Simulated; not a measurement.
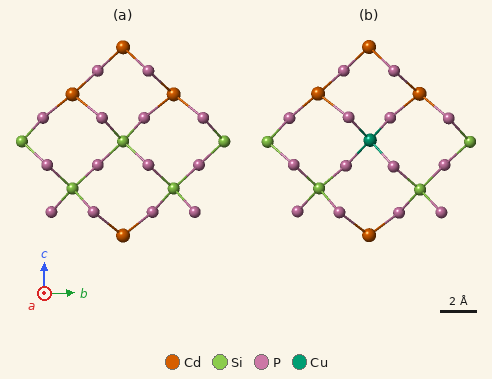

Left: perfect CdSiP2. Right: the same region with one point defect, after relaxing the atoms in a supercell of 64 sites. The picture is a ball-and-stick view of the atoms within 6.0 Å of one point, in a slice 3.4 Å thick across the line of sight, seen along the a axis.

Method: DFT, PBEsol, PAW, plane waves. (plane-wave cutoff 420 eV; k-point mesh 1 × 1 × 1; mesh shifted by (0.25, 0.25, 0.25); collinear spin) Fermi-Dirac smearing of 0.01 eV. A uniform background neutralises the charged cell. The axes drawn are those of the host's conventional cell.

> What kind of defect was made?

A silicon atom is replaced by copper.

The charge state of the cell is +1.

> What does the relaxation do around it?

In the host the Si atom has 4 P at 2.26 Å; the Cu atom ends with 4 P at 2.19 to 2.29 Å. Of the host's atoms, a phosphorus atom moves furthest from its site, by 0.16 Å. The Cu atom itself moves 0.10 Å from where it was put. The cell ends without a net magnetic moment.

Limits of the set-up: the cell is charged, on a uniform background, and energies carry no finite-size correction.

Cost: the PBEsol relaxation behind this (64 atoms in its input) took 7.1 s (wall time) on one NVIDIA GB200 GPU, with 8 threads of Arm Neoverse V2. The command was `dft run in.yaml --threads 8 --pin off --max-ram 118750MiB --runs-dir r --events-out ev --progress --plain --backend cuda --devices 0, --max-vram 170GiB`. The machine was shared with other jobs. The program was a development build.
